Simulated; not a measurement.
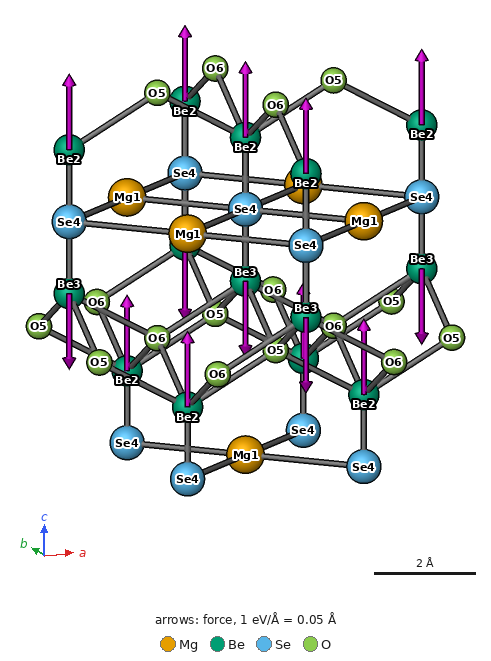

Starting geometry of a crystal of MgBe2SeO2 (a generated structure, set up in I4/mmm) (coarse preliminary run) with the computed forces as purple arrows. Style: ball-and-stick. Shown: the atoms within 5.0 Å of the atom that moves most (axes of the conventional cell (2 times the calculation's cell)), slightly off an axis. Lengths and directions refer to the drawn axes.

All numbers below come from DFT PBE, scalar-relativistic, plane waves, PAW.

The input:
```yaml
crystal:
  lattice:
    - [-1.85146321, 1.85146321, 4.98150434]
    - [1.85146321, -1.85146321, 4.98150434]
    - [1.85146321, 1.85146321, -4.98150434]
  atoms:
    - { symbol: Mg, position: [0.5, 0.5, 0.0] }
    - { symbol: Be, position: [0.14646462, 0.14646462, 0.0] }
    - { symbol: Be, position: [0.85353538, 0.85353538, 0.0] }
    - { symbol: Se, position: [0.0, 0.0, 0.0] }
    - { symbol: O, position: [0.25, 0.75, 0.5] }
    - { symbol: O, position: [0.75, 0.25, 0.5] }
basis:
  ecutwfc: 420
kpoints:
  mp_grid: { grid: [6, 6, 6] }
hamiltonian:
  xc: pbe
scf:
  occupations: { method: gaussian, width: 0.1 }
  lower_state_search: "off"
output:
  forces: true
  stress: true
  eigenvalues: true
relax:
  adjacent_minimum: "off"
  f_tol: 0.04
  max_steps: 70
  cell: { stress_tol: 0.4 }
```

Command:
```bash
dft run input.yaml --threads 1 --pin off --max-ram 2560MiB --backend cpu --events-out ev --progress --plain --runs-dir out
```

What follows when this structure is relaxed?

It isn't relaxed: the largest force vector, on Be atoms, is 31.17 eV/Å. The atoms end up moving mostly along the starting forces (cosine between the two patterns 1.00). The largest moves relative to the cell, 1.50 Å, are those of Be2 and Be3. Be3 goes along −c. Se and O and Mg stay in place. Cell: a = b 3.703 → 3.475 Å (−6.2 %), c 9.963 → 15.042 Å (+51.0 %). Volume +33.0 %. Near-neighbour distances that change, for instance: Be2–Se4 1.459 → 3.701 Å, Be2–O5 2.119 → 1.739 Å, Mg1–Se4 2.618 → 2.457 Å. Near contacts open: Be2–Se4 (1.46 → 3.70 Å), Be3–Se4 (1.46 → 3.70 Å). The space group stays I4/mmm (No. 139). After 15 accepted moves (19 points after the start) the energy has fallen by 16.697 eV per cell of the calculation. The largest force component goes from 31 to 0.021 eV/Å. Pressure: 49.43 GPa at the start and 0.10 GPa at the end. The SCF was repeated 4 times at an unchanged geometry on a basis and grid sized afresh for the cell, which shifted the energy by 0.119 eV per cell of the calculation at most. The run took 40 s on 1 thread of Intel(R) Xeon(R) 6975P-C (Granite Rapids), with other jobs on the host, peak memory 0.46 GiB.
